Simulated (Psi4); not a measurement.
# H2SO4 (sulfuric acid) at HF/STO-3G

Aim: the energy change on altering one bond length of H2SO4 (sulfuric acid) at HF/STO-3G, from 2 runs. 

Program for the calculation: Psi4 1.11.

3 further runs of the same task are left out: 3 that didn't finish.

## (1) The structure to begin with

The species is H2SO4 (7 atoms), meant as a singlet with charge 0. SMILES: `O=S(=O)(O)O`. The coordinates come from a PBE0-D4/def2-TZVP relaxation. This is one conformer, not always the lowest.

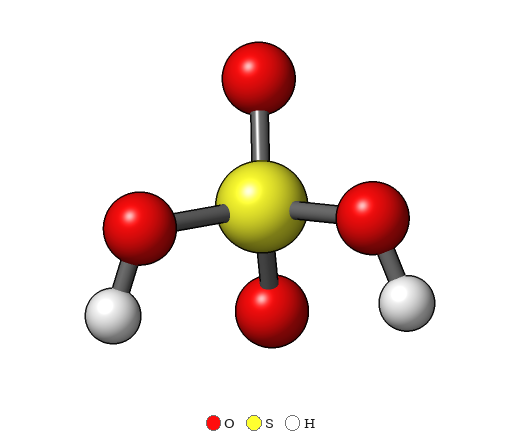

The structure, seen from a chosen angle (oxygen red, sulfur yellow, hydrogen white).

## (2) The energy at HF/STO-3G

Input file job.py:

```python
import psi4

psi4.set_memory('2200 MB')
psi4.set_num_threads(1)
psi4.core.set_output_file('output.dat', False)

geom = psi4.geometry("""
0 1
O      0.378560    -1.582120     0.852810
S     -0.025180    -0.469810     0.088090
O     -0.941220    -0.546190    -1.001730
O     -0.574200     0.600630     1.111480
O      1.296500     0.218440    -0.436390
H     -1.246070     1.137720     0.671090
H      1.111610     0.641340    -1.285360
symmetry c1
no_reorient
no_com
""")

psi4.set_options({
    'basis': 'STO-3G',
    'puream': True,
    'e_convergence': 1e-09,
    'd_convergence': 1e-08,
    'scf_type': 'pk',
})

e, wfn = psi4.energy('scf', molecule=geom, return_wfn=True)
psi4.oeprop(wfn, 'LOWDIN_CHARGES', 'WIBERG_LOWDIN_INDICES', 'MULLIKEN_CHARGES', title='SCF')
print(f'total energy {e:.8f} hartree = {e * 27.211386:.5f} eV')
```

Run with:

```console
python job.py
```

output.dat:

```text
=> Loading Basis Set <=

    Name: STO-3G
    Role: ORBITAL
    Keyword: BASIS

         ---------------------------------------------------------
                                   SCF
                              RHF Reference
                        1 Threads,   2098 MiB Core
         ---------------------------------------------------------

  ==> Geometry <==

    Molecular point group: c1
    Full point group: C1

    Geometry (in Angstrom), charge = 0, multiplicity = 1:

       Center              X                  Y                   Z               Mass
    ------------   -----------------  -----------------  -----------------  -----------------
         O            0.378560000000    -1.582120000000     0.852810000000    15.994914619570
         S           -0.025180000000    -0.469810000000     0.088090000000    31.972071174400
         O           -0.941220000000    -0.546190000000    -1.001730000000    15.994914619570
         O           -0.574200000000     0.600630000000     1.111480000000    15.994914619570
         O            1.296500000000     0.218440000000    -0.436390000000    15.994914619570
         H           -1.246070000000     1.137720000000     0.671090000000     1.007825032230
         H            1.111610000000     0.641340000000    -1.285360000000     1.007825032230

  Running in c1 symmetry.

  Rotational constants: A =      0.16620  B =      0.15152  C =      0.14512 [cm^-1]
  Rotational constants: A =   4982.43739  B =   4542.47780  C =   4350.55051 [MHz]
  Nuclear repulsion =  290.883803720811159

  Charge       = 0
  Multiplicity = 1
  Electrons    = 50
  Nalpha       = 25
  Nbeta        = 25

  ==> Algorithm <==

  SCF Algorithm Type is PK.
  DIIS enabled.
  MOM disabled.
  Fractional occupation disabled.
  Guess Type is SAD.
  Energy threshold   = 1.00e-09
  Density threshold  = 1.00e-08
  Integral threshold = 1.00e-12

  ==> Primary Basis <==

  Basis Set: STO-3G
    Blend: STO-3G
    Number of shells: 19
    Number of basis functions: 31
    Number of Cartesian functions: 31
    Spherical Harmonics?: true
    Max angular momentum: 1

  ==> Integral Setup <==

  Using in-core PK algorithm.
   Calculation information:
      Number of atoms:                   7
      Number of AO shells:              19
      Number of primitives:             57
      Number of atomic orbitals:        31
      Number of basis functions:        31

      Integral cutoff                 1.00e-12
      Number of threads:                 1

  Performing in-core PK
  Using 246512 doubles for integral storage.
  We computed 16236 shell quartets total.
  Whereas there are 18145 unique shell quartets.

  ==> DiskJK: Disk-Based J/K Matrices <==

    J tasked:                  Yes
    K tasked:                  Yes
    wK tasked:                  No
    Memory [MiB]:             1573
    Schwarz Cutoff:          1E-12

  Minimum eigenvalue in the overlap matrix is 2.7772785831E-01.
  Reciprocal condition number of the overlap matrix is 1.3808805030E-01.
    Using symmetric orthogonalization.

  ==> Pre-Iterations <==

  SCF Guess: Superposition of Atomic Densities via on-the-fly atomic UHF (no occupation information).

   -------------------------
    Irrep   Nso     Nmo
   -------------------------
     A         31      31
   -------------------------
    Total      31      31
   -------------------------

  ==> Iterations <==

                        Total Energy        Delta E     RMS |[F,P]|

   @RHF iter SAD:  -688.01679948075900   -6.88017e+02   0.00000e+00
   @RHF iter   1:  -688.87025002307485   -8.53451e-01   2.18847e-02 DIIS/ADIIS
   @RHF iter   2:  -689.19734885102298   -3.27099e-01   6.90630e-03 DIIS/ADIIS
   @RHF iter   3:  -689.22762106646303   -3.02722e-02   1.78627e-03 DIIS/ADIIS
   @RHF iter   4:  -689.23042031667410   -2.79925e-03   5.57588e-04 DIIS/ADIIS
   @RHF iter   5:  -689.23094556310548   -5.25246e-04   1.35517e-04 DIIS/ADIIS
   @RHF iter   6:  -689.23097626741969   -3.07043e-05   2.41828e-05 DIIS
   @RHF iter   7:  -689.23097686655865   -5.99139e-07   8.09004e-06 DIIS
   @RHF iter   8:  -689.23097693113516   -6.45765e-08   2.30560e-06 DIIS
   @RHF iter   9:  -689.23097694190267   -1.07675e-08   5.59877e-07 DIIS
   @RHF iter  10:  -689.23097694257240   -6.69729e-10   1.23390e-07 DIIS
   @RHF iter  11:  -689.23097694260355   -3.11502e-11   3.18948e-08 DIIS
   @RHF iter  12:  -689.23097694260719   -3.63798e-12   8.63436e-09 DIIS
  Energy and wave function converged.

  ==> Post-Iterations <==

    Orbital Energies [Eh]
    ---------------------

    Doubly Occupied:

       1A    -91.321164     2A    -20.303847     3A    -20.303591
       4A    -20.121668     5A    -20.118417     6A     -9.160493
       7A     -6.797217     8A     -6.794026     9A     -6.793371
      10A     -1.519646    11A     -1.366598    12A     -1.322440
      13A     -1.296519    14A     -0.845609    15A     -0.741462
      16A     -0.639795    17A     -0.611227    18A     -0.575143
      19A     -0.475747    20A     -0.463855    21A     -0.454232
      22A     -0.353772    23A     -0.343199    24A     -0.339023
      25A     -0.322796

    Virtual:

      26A      0.381453    27A      0.402534    28A      0.538900
      29A      0.575483    30A      0.606038    31A      0.728569

    Final Occupation by Irrep:
              A
    DOCC [    25 ]
    NA   [    25 ]
    NB   [    25 ]

  @RHF Final Energy:  -689.23097694260719

   => Energetics <=

    Nuclear Repulsion Energy =            290.8838037208111587
    One-Electron Energy =               -1533.4598495114983052
    Two-Electron Energy =                 553.3450688480800181
    Total Energy =                       -689.2309769426071853

Computation Completed

Properties will be evaluated at   0.000000,   0.000000,   0.000000 [a0]

Properties computed using the SCF density matrix

 Multipole Moments:

 ------------------------------------------------------------------------------------
     Multipole            Electronic (a.u.)      Nuclear  (a.u.)        Total (a.u.)
 ------------------------------------------------------------------------------------

 L = 1.  Multiply by 2.5417464519 to convert [e a0] to [Debye]
 Dipole X            :         -1.6155818            1.3979816           -0.2176002
 Dipole Y            :         31.8923099          -30.6358998            1.2564101
 Dipole Z            :        -10.0403609            9.4571911           -0.5831698
 Magnitude           :                                                    1.4021423

 ------------------------------------------------------------------------------------

	total time  =          1 seconds =       0.02 minutes

Properties will be evaluated at   0.000000,   0.000000,   0.000000 [a0]

Properties computed using the SCF density matrix

  Mulliken Charges: (a.u.)
   Center  Symbol    Alpha    Beta     Spin     Total
       1     O     4.27853  4.27853  0.00000 -0.55707
       2     S     7.22992  7.22992  0.00000  1.54016
       3     O     4.29250  4.29250  0.00000 -0.58499
       4     O     4.20932  4.20932  0.00000 -0.41864
       5     O     4.20946  4.20946  0.00000 -0.41893
       6     H     0.39016  0.39016  0.00000  0.21968
       7     H     0.39011  0.39011  0.00000  0.21978

   Total alpha = 25.00000, Total beta = 25.00000, Total charge =  0.00000

  Lowdin Charges: (a.u.)
   Center  Symbol    Alpha    Beta     Spin     Total
       1     O     4.29406  4.29406  0.00000 -0.58812
       2     S     7.19286  7.19286  0.00000  1.61427
       3     O     4.30890  4.30890  0.00000 -0.61780
       4     O     4.18083  4.18083  0.00000 -0.36165
       5     O     4.18099  4.18099  0.00000 -0.36197
       6     H     0.42120  0.42120  0.00000  0.15759
       7     H     0.42116  0.42116  0.00000  0.15767

  Total alpha = 25.00000, Total beta = 25.00000, Total charge =  0.00000

  Wiberg Bond Indices using Orthogonal Lowdin Orbitals:

  Irrep: 1 Size: 7 x 7

                 1                   2                   3                   4                   5

    1     0.00000000000000     1.23480703608452     0.16779311847205     0.11751514962184     0.11769771243576
    2     1.23480703608452     0.00000000000000     1.18744849415518     0.73685365297085     0.73644622613277
    3     0.16779311847205     1.18744849415518     0.00000000000000     0.12665519471141     0.12667053962861
    4     0.11751514962184     0.73685365297085     0.12665519471141     0.00000000000000     0.06709776844398
    5     0.11769771243576     0.73644622613277     0.12667053962861     0.06709776844398     0.00000000000000
    6     0.01330780800575     0.00248079836785     0.00746501482232     0.95005992293175     0.00181615090192
    7     0.01314929757270     0.00249255886378     0.00759004562629     0.00191448517404     0.94995673677546

                 6                   7

    1     0.01330780800575     0.01314929757270
    2     0.00248079836785     0.00249255886378
    3     0.00746501482232     0.00759004562629
    4     0.95005992293175     0.00191448517404
    5     0.00181615090192     0.94995673677546
    6     0.00000000000000     0.00003563771087
    7     0.00003563771087     0.00000000000000

  Atomic Valences:

 #  #
 Irrep: 1
      1:    1.664270122192629
      2:    3.900528766574942
      3:    1.623622407415862
      4:    2.000096173853876
      5:    1.999685134318500
      6:    0.975165332740453
      7:    0.975138761723142
```

The script printed:

```text
total energy -689.23097694 hartree = -18754.93016 eV
```

Wall time 1.6 s (1 thread of Intel Xeon Platinum 8488C (Sapphire Rapids), shared host); peak memory 0.18 GiB.

(Continued in part 2 of 2.)
